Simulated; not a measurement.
## Nudged elastic band, with input and output: TaH₃Cl₃OF

System: TaH₃Cl₃OF.
Method: RHF/def2-SVP.

One setting was made poor on purpose. It belongs to a series of runs on one base structure; here: band between the two ends. Figures and captions count atoms from 1; the log counts them from 0 in places.

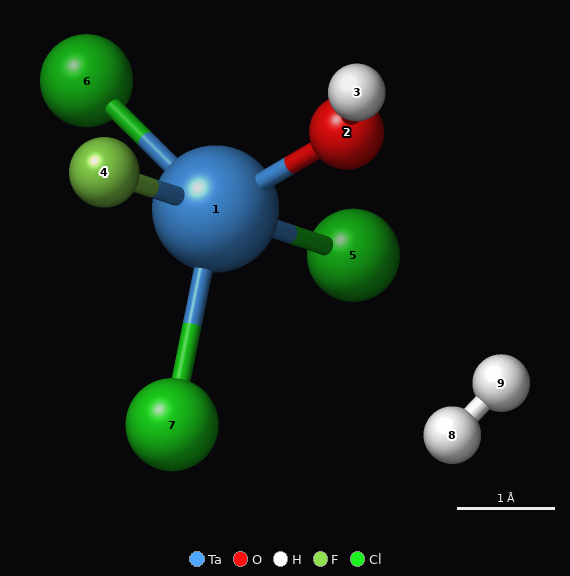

Fig. 1: The structure as given in the input (ball-and-stick view, seen at a tilt; atoms are numbered from 1 in the order of the input). Sticks mark near contacts. Bond lengths as drawn: Cl–Ta 2.32 to 2.35 Å, F–Ta 1.89 Å, H–H 0.75 Å, H–O 0.95 Å and O–Ta 1.85 Å.

## Input file
```yaml
crystal:
  periodic: [false, false, false]
  atoms:
    - { symbol: Ta, position_ang: [-0.183218, 0.41242, 0.006638] }
    - { symbol: O, position_ang: [1.663778, 0.315382, -0.080688] }
    - { symbol: H, position_ang: [2.38154, 0.157061, 0.518399] }
    - { symbol: F, position_ang: [-0.052825, 0.079116, 1.860626] }
    - { symbol: Cl, position_ang: [-0.356348, 0.822951, -2.301968] }
    - { symbol: Cl, position_ang: [-1.162375, 2.446932, 0.518445] }
    - { symbol: Cl, position_ang: [-1.425014, -1.534831, -0.172767] }
    - { symbol: H, position_ang: [1.745899, -3.340281, -0.795461] }
    - { symbol: H, position_ang: [2.329264, -2.935148, -1.026423] }
basis:
  gaussian: { orbitals: def2-SVP }
hamiltonian:
  xc: hf
neb:
  order_check: false
  images: 5
  f_tol: 0.03
  max_iterations: 53
  spring: 50.0
  final_atoms:
    - { symbol: Ta, position_ang: [-0.24370193, -0.50128596, -0.13238874] }
    - { symbol: O, position_ang: [2.03598738, -0.24471619, -0.09758293] }
    - { symbol: H, position_ang: [2.46161457, 0.58178884, 0.09869692] }
    - { symbol: F, position_ang: [0.00527435, -1.11329262, 1.62547728] }
    - { symbol: Cl, position_ang: [-0.17150076, -0.11564549, -2.45829952] }
    - { symbol: Cl, position_ang: [0.08332183, 1.78163001, 0.46982237] }
    - { symbol: Cl, position_ang: [-2.46812254, -1.07321764, -0.10802349] }
    - { symbol: H, position_ang: [0.56716581, -1.97647577, -0.55824851] }
    - { symbol: H, position_ang: [2.67066229, -0.91518316, -0.31265239] }
  initial_path:
    images:
      - { positions_ang: [[-0.183218, 0.41242, 0.006638], [1.663778, 0.315382, -0.080688], [2.38154, 0.157061, 0.518399], [-0.052825, 0.079116, 1.860626], [-0.356348, 0.822951, -2.301968], [-1.162375, 2.446932, 0.518445], [-1.425014, -1.534831, -0.172767], [1.745899, -3.340281, -0.795461], [2.329264, -2.935148, -1.026423]] }
      - { positions_ang: [[-0.11993708, 0.27589758, 0.009256], [1.90115759, 0.20609974, -0.06758254], [2.49704045, -0.07820232, 0.59180627], [-0.01786149, 0.05100763, 1.88839738], [-0.25474201, 0.55302406, -2.35291258], [-1.17957504, 2.34787843, 0.36303302], [-1.36402184, -1.73258801, -0.10351277], [1.37531297, -2.80407931, -0.86007895], [2.10332746, -2.39543581, -0.94160484]] }
      - { positions_ang: [[-0.05665617, 0.13937515, 0.01187401], [2.13853717, 0.09681748, -0.05447708], [2.6125409, -0.31346563, 0.66521353], [0.01710202, 0.02289927, 1.91616877], [-0.15313602, 0.28309713, -2.40385715], [-1.19677509, 2.24882487, 0.20762104], [-1.30302968, -1.93034502, -0.03425854], [1.00472694, -2.26787762, -0.9246969], [1.87739093, -1.85572362, -0.85678668]] }
      - { positions_ang: [[0.00662475, 0.00285273, 0.01449201], [2.37591676, -0.01246479, -0.04137162], [2.72804134, -0.54872895, 0.7386208], [0.05206553, -0.0052091, 1.94394015], [-0.05153004, 0.01317019, -2.45480173], [-1.21397513, 2.1497713, 0.05220906], [-1.24203752, -2.12810202, 0.0349957], [0.63414091, -1.73167594, -0.98931486], [1.65145439, -1.31601143, -0.77196851]] }
      - { positions_ang: [[-0.07681748, -0.1651935, -0.03446824], [2.26260696, -0.08988192, -0.06010872], [2.63923242, -0.17188968, 0.52531284], [0.03646847, -0.37457027, 1.83778586], [-0.09152028, -0.02976837, -2.45596766], [-0.78154281, 2.02705754, 0.1914135], [-1.65073252, -1.7764739, -0.01267737], [0.61181588, -1.81327588, -0.84562607], [1.99119036, -1.18240201, -0.61886314]] }
      - { positions_ang: [[-0.1602597, -0.33323973, -0.08342849], [2.14929717, -0.16729906, -0.07884582], [2.55042349, 0.20494958, 0.31200488], [0.02087141, -0.74393145, 1.73163157], [-0.13151052, -0.07270693, -2.45713359], [-0.34911049, 1.90434377, 0.33061793], [-2.05942753, -1.42484577, -0.06035043], [0.58949084, -1.89487583, -0.70193729], [2.33092632, -1.04879259, -0.46575776]] }
      - { positions_ang: [[-0.24370193, -0.50128596, -0.13238874], [2.03598738, -0.24471619, -0.09758293], [2.46161457, 0.58178884, 0.09869692], [0.00527435, -1.11329262, 1.62547728], [-0.17150076, -0.11564549, -2.45829952], [0.08332183, 1.78163001, 0.46982237], [-2.46812254, -1.07321764, -0.10802349], [0.56716581, -1.97647577, -0.55824851], [2.67066229, -0.91518316, -0.31265239]] }
```

Command:
```bash
dft run input.yaml --threads 2 --pin off --max-ram 3072MiB --backend cpu --events-out ev --progress --plain --runs-dir out
```

## The program's output
```
Engine: dft, x86_64-unknown-linux-gnu
Functional definition: HF
  exchange = exact_x
  correlation = 0
1306 factors; integrals over basis functions are off by at most 3.0e-4 eV
mean field evaluation 1: about -43820.0629 eV, gradient 5.6e1 eV
mean field evaluation 2: about -43820.2363 eV, gradient 5.7e1 eV
mean field evaluation 4: about -43827.0596 eV, gradient 3.2e0 eV
mean field evaluation 8: about -43827.1217 eV, gradient 4.0e-1 eV
mean field -43827.12262300 eV, -1610.6170493044 hartree, gradient 2.0e-5 eV, S^2 0.000000; 0 other end points of the search recorded, 0 dependent functions left out
the calculation of the forces begins
reference -43827.12262300 eV, -1610.6170493044 hartree; 42, 42 occupied and 87, 87 virtual orbitals, 1306 factors
1308 factors; integrals over basis functions are off by at most 1.2e-3 eV
mean field evaluation 16: about -43820.8036 eV, gradient 5.0e1 eV
mean field -43826.86156573 eV, -1610.6074556268 hartree, gradient 7.0e-5 eV, S^2 0.000000; 0 other end points of the search recorded, 0 dependent functions left out
[... from here on the field's lines of each further geometry are left out, up to the last ...]
NEB iter   1: max|band force component| = 3.389e1 eV/Å  barrier→ = 6.7822 eV  barrier← = 6.5211 eV  Δτ_max = 0.2000 Å  (289 SCF iters)
NEB iter   2: max|band force component| = 4.067e0 eV/Å  barrier→ = 3.1268 eV  barrier← = 2.8657 eV  Δτ_max = 0.1973 Å  (221 SCF iters)
NEB iter   3: max|band force component| = 2.144e0 eV/Å  barrier→ = 1.7268 eV  barrier← = 1.4657 eV  Δτ_max = 0.2000 Å  (206 SCF iters)
NEB iter   4: max|band force component| = 1.784e0 eV/Å  barrier→ = 1.3515 eV  barrier← = 1.0904 eV  Δτ_max = 0.2000 Å  (203 SCF iters)
NEB iter   5: max|band force component| = 1.079e0 eV/Å  barrier→ = 1.3103 eV  barrier← = 1.0493 eV  Δτ_max = 0.2000 Å  (206 SCF iters)
NEB iter   6: max|band force component| = 1.635e0 eV/Å  barrier→ = 1.1693 eV  barrier← = 0.9082 eV  Δτ_max = 0.0992 Å  (205 SCF iters)
NEB iter   7: max|band force component| = 5.744e-1 eV/Å  barrier→ = 1.0520 eV  barrier← = 0.7909 eV  Δτ_max = 0.1829 Å  (203 SCF iters)
NEB iter   8: max|band force component| = 5.710e-1 eV/Å  barrier→ = 0.9622 eV  barrier← = 0.7011 eV  Δτ_max = 0.0931 Å  (203 SCF iters)
NEB iter   9: max|band force component| = 6.692e-1 eV/Å  barrier→ = 0.9485 eV  barrier← = 0.6875 eV  CI = image 4  Δτ_max = 0.1874 Å  (206 SCF iters)
NEB iter  10: max|band force component| = 2.373e0 eV/Å  barrier→ = 1.2503 eV  barrier← = 0.9892 eV  CI = image 4  Δτ_max = 0.1856 Å  (208 SCF iters)
NEB iter  11: max|band force component| = 1.963e0 eV/Å  barrier→ = 1.5797 eV  barrier← = 1.3187 eV  CI = image 4  Δτ_max = 0.1888 Å  (200 SCF iters)
NEB iter  12: max|band force component| = 1.279e0 eV/Å  barrier→ = 1.9307 eV  barrier← = 1.6697 eV  CI = image 4  Δτ_max = 0.1851 Å  (212 SCF iters)
NEB iter  13: max|band force component| = 6.849e-1 eV/Å  barrier→ = 1.9161 eV  barrier← = 1.6550 eV  CI = image 4  Δτ_max = 0.1011 Å  (205 SCF iters)
NEB iter  14: max|band force component| = 2.387e-1 eV/Å  barrier→ = 1.8631 eV  barrier← = 1.6021 eV  CI = image 4  Δτ_max = 0.0546 Å  (208 SCF iters)
NEB iter  15: max|band force component| = 1.822e-1 eV/Å  barrier→ = 1.8558 eV  barrier← = 1.5947 eV  CI = image 4  Δτ_max = 0.0369 Å  (206 SCF iters)
NEB iter  16: max|band force component| = 1.702e-1 eV/Å  barrier→ = 1.8488 eV  barrier← = 1.5878 eV  CI = image 4  Δτ_max = 0.0396 Å  (207 SCF iters)
NEB iter  17: max|band force component| = 7.493e-2 eV/Å  barrier→ = 1.8455 eV  barrier← = 1.5845 eV  CI = image 4  Δτ_max = 0.0213 Å  (202 SCF iters)
NEB iter  18: max|band force component| = 7.598e-2 eV/Å  barrier→ = 1.8442 eV  barrier← = 1.5831 eV  CI = image 4  Δτ_max = 0.0123 Å  (208 SCF iters)
NEB iter  19: max|band force component| = 9.203e-2 eV/Å  barrier→ = 1.8437 eV  barrier← = 1.5827 eV  CI = image 4  Δτ_max = 0.0062 Å  (207 SCF iters)
the calculation of the forces begins
reference -43826.65487224 eV, -1610.5998597813 hartree; 42, 42 occupied and 87, 87 virtual orbitals, 1307 factors
1306 factors; integrals over basis functions are off by at most 1.4e-3 eV
mean field -43825.27920193 eV, -1610.5493048296 hartree, gradient 1.4e-5 eV, S^2 0.000000; 1 other end points of the search recorded, 0 dependent functions left out
the calculation of the forces begins
reference -43825.27920193 eV, -1610.5493048296 hartree; 42, 42 occupied and 87, 87 virtual orbitals, 1306 factors
NEB iter  20: max|band force component| = 2.838e-2 eV/Å  barrier→ = 1.8434 eV  barrier← = 1.5824 eV  CI = image 4  Δτ_max = 0.0000 Å  (387 SCF iters)
```

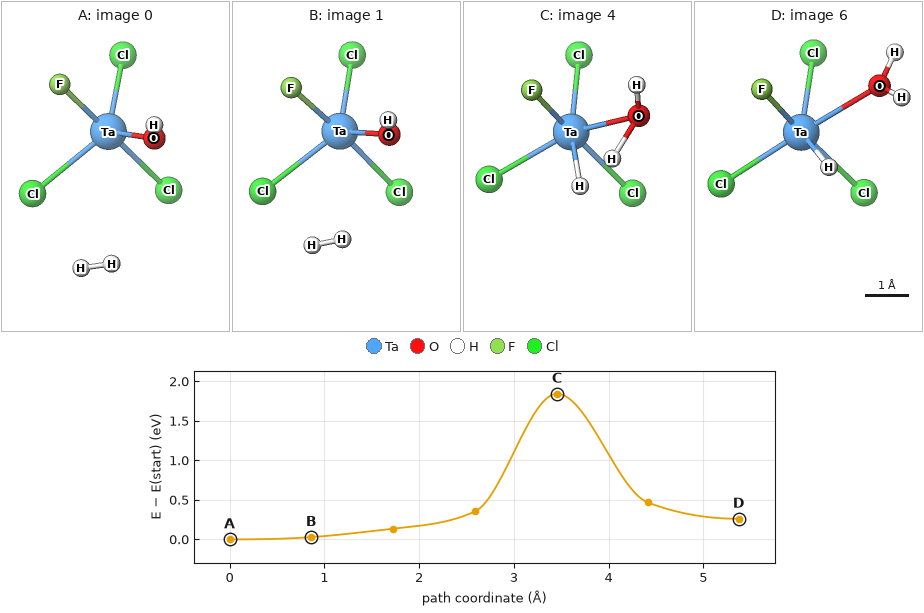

Fig. 2: Images of the last band (counted from 0; ball-and-stick, seen at a tilt) above the energy along the path; the line is a cubic interpolation that uses the forces. The highest image is number 4, 1.843 eV above the start and 1.582 eV above the end (the climbing image); the end lies 0.261 eV above the start. The path is 5.38 Å long. The band converged in 20 iterations.

```
Total energy: -43825.27920193 eV, -1610.5493048296 hartree
Atom 0 at    -0.037072    -0.254636    -0.169392 Å, force     0.012079     0.000920    -0.015758 eV/Å
Atom 1 at     2.027804    -0.015809    -0.261059 Å, force    -0.008192     0.032231     0.008599 eV/Å
Atom 2 at     2.523797     0.140500     0.535586 Å, force    -0.009814    -0.027854    -0.023048 eV/Å
Atom 3 at     0.378896    -0.680761     1.617886 Å, force     0.002413    -0.001414     0.009870 eV/Å
Atom 4 at    -0.027255    -0.036320    -2.491401 Å, force    -0.001144     0.001767     0.000663 eV/Å
Atom 5 at    -0.691053     1.910473     0.333353 Å, force     0.000497     0.001727     0.001230 eV/Å
Atom 6 at    -1.953644    -1.536857    -0.091427 Å, force    -0.004020    -0.002589    -0.001545 eV/Å
Atom 7 at     0.988475    -1.892188    -0.518942 Å, force     0.000301    -0.001449     0.002347 eV/Å
Atom 8 at     1.730754    -1.210800    -0.427803 Å, force     0.007879    -0.003340     0.017643 eV/Å
Dipole moment:     0.463480    -0.040693     0.192901 e Å
this run last wrote the band of iteration 20 to [file]
```

## The last band as extended XYZ (Å, eV, eV/Å)
```
9
Properties=species:S:1:pos:R:3:forces:R:3 image=0 energy=-43827.12262
Ta   -0.1832    0.4124    0.0066    0.0239  -0.0069   0.0205
O     1.6638    0.3154   -0.0807   -0.0115   0.0074  -0.0111
H     2.3815    0.1571    0.5184   -0.0052  -0.0001  -0.0023
F    -0.0528    0.0791    1.8606   -0.0109  -0.0005  -0.0083
Cl   -0.3563    0.8230   -2.3020    0.0003  -0.0013   0.0046
Cl   -1.1624    2.4469    0.5184    0.0029  -0.0002  -0.0024
Cl   -1.4250   -1.5348   -0.1728    0.0003   0.0016  -0.0022
H     1.7459   -3.3403   -0.7955    0.0003   0.0023   0.0016
H     2.3293   -2.9351   -1.0264   -0.0001  -0.0023  -0.0005
9
Properties=species:S:1:pos:R:3:forces:R:3 image=1 energy=-43827.09351
Ta   -0.1019    0.2811   -0.0416   -0.0060   0.0102  -0.0053
O     1.7542    0.3027   -0.1318    0.0060  -0.0181   0.0173
H     2.4483    0.1436    0.4953   -0.0220  -0.0056  -0.0163
F     0.0948   -0.1643    1.7832   -0.0157   0.0374   0.0162
Cl   -0.2441    0.6537   -2.3571   -0.0190   0.0305   0.0044
Cl   -1.0967    2.2796    0.5190   -0.0085   0.0167   0.0024
Cl   -1.4392   -1.6112   -0.2282    0.0208  -0.0023  -0.0024
H     1.4753   -2.9463   -0.6556    0.0221  -0.0339  -0.0068
H     2.0500   -2.5152   -0.8564    0.0222  -0.0349  -0.0095
9
Properties=species:S:1:pos:R:3:forces:R:3 image=2 energy=-43826.98660
Ta   -0.0278    0.1619   -0.0673   -0.0150   0.0266   0.0064
O     1.8217    0.4164   -0.0979   -0.0016   0.0102   0.0031
H     2.5365    0.2310    0.4960   -0.0109   0.0005  -0.0079
F     0.2584   -0.4961    1.6786   -0.0170   0.0407   0.0149
Cl   -0.0556    0.3312   -2.4062   -0.0137   0.0401   0.0090
Cl   -1.0228    2.1358    0.4972   -0.0225   0.0267   0.0079
Cl   -1.6259   -1.5500   -0.2095    0.0246  -0.0002  -0.0074
H     1.2328   -2.6207   -0.6155    0.0276  -0.0693  -0.0006
H     1.8234   -2.1859   -0.7487    0.0284  -0.0753  -0.0253
9
Properties=species:S:1:pos:R:3:forces:R:3 image=3 energy=-43826.76801
Ta    0.0418   -0.0212   -0.1261    0.0650   0.1802   0.0386
O     1.8854    0.3730   -0.1292   -0.1028   0.2628   0.0932
H     2.5665    0.2473    0.5173    0.0422   0.0589  -0.0389
F     0.3718   -0.7011    1.6036   -0.0070   0.0059  -0.0108
Cl    0.0159    0.0259   -2.4673    0.0296   0.0313   0.0102
Cl   -0.8953    1.9840    0.3957   -0.1146   0.0800   0.0262
Cl   -1.7662   -1.5471   -0.1493    0.1228   0.0293  -0.0101
H     1.0693   -2.2029   -0.5648    0.0378  -0.2406  -0.0157
H     1.6516   -1.7343   -0.5531   -0.0729  -0.4079  -0.0926
9
Properties=species:S:1:pos:R:3:forces:R:3 image=4 energy=-43825.27920
Ta   -0.0371   -0.2546   -0.1694    0.0121   0.0009  -0.0158
O     2.0278   -0.0158   -0.2611   -0.0082   0.0322   0.0086
H     2.5238    0.1405    0.5356   -0.0098  -0.0279  -0.0230
F     0.3789   -0.6808    1.6179    0.0024  -0.0014   0.0099
Cl   -0.0273   -0.0363   -2.4914   -0.0011   0.0018   0.0007
Cl   -0.6911    1.9105    0.3334    0.0005   0.0017   0.0012
Cl   -1.9536   -1.5369   -0.0914   -0.0040  -0.0026  -0.0015
H     0.9885   -1.8922   -0.5189    0.0003  -0.0014   0.0023
H     1.7308   -1.2108   -0.4278    0.0079  -0.0033   0.0176
9
Properties=species:S:1:pos:R:3:forces:R:3 image=5 energy=-43826.65487
Ta   -0.2167   -0.4198   -0.1744   -0.1109  -0.1103  -0.0033
O     2.0519   -0.1136   -0.2475   -0.0042  -0.0121   0.0095
H     2.5064    0.2192    0.5183   -0.0239   0.0978   0.0071
F     0.2809   -0.8058    1.6050   -0.0653  -0.0767  -0.0113
Cl   -0.1394   -0.0780   -2.4930   -0.0587  -0.0425  -0.0038
Cl   -0.2778    1.9028    0.3315    0.1752  -0.0336  -0.0128
Cl   -2.2780   -1.3855   -0.0389   -0.1613   0.0224   0.0143
H     0.6493   -1.9034   -0.5470   -0.1512   0.0041  -0.0111
H     2.3640   -0.9924   -0.4272    0.4002   0.1511   0.0114
9
Properties=species:S:1:pos:R:3:forces:R:3 image=6 energy=-43826.86157
Ta   -0.2437   -0.5013   -0.1324   -0.0007   0.0034  -0.0035
O     2.0360   -0.2447   -0.0976    0.0002   0.0005   0.0007
H     2.4616    0.5818    0.0987   -0.0009   0.0006  -0.0004
F     0.0053   -1.1133    1.6255   -0.0003  -0.0010   0.0026
Cl   -0.1715   -0.1156   -2.4583    0.0005  -0.0003   0.0025
Cl    0.0833    1.7816    0.4698    0.0002  -0.0003   0.0001
Cl   -2.4681   -1.0732   -0.1080   -0.0005   0.0001  -0.0005
H     0.5672   -1.9765   -0.5582    0.0011  -0.0024   0.0001
H     2.6707   -0.9152   -0.3127    0.0004  -0.0006  -0.0016
```

## Results in brief

- outcome: converged
- highest image above the start: 1.843 eV
- highest image above the end: 1.582 eV
- hardware: 2 threads of AMD EPYC (Zen 3), 32 GiB of memory available, shared host
- wall time: 5.6 min (CPU time 11 min)
- peak memory: 0.36 GiB

## Notes

A deliberately poor setting: spring. Whether the highest image is a saddle point, and of what order, was not checked.
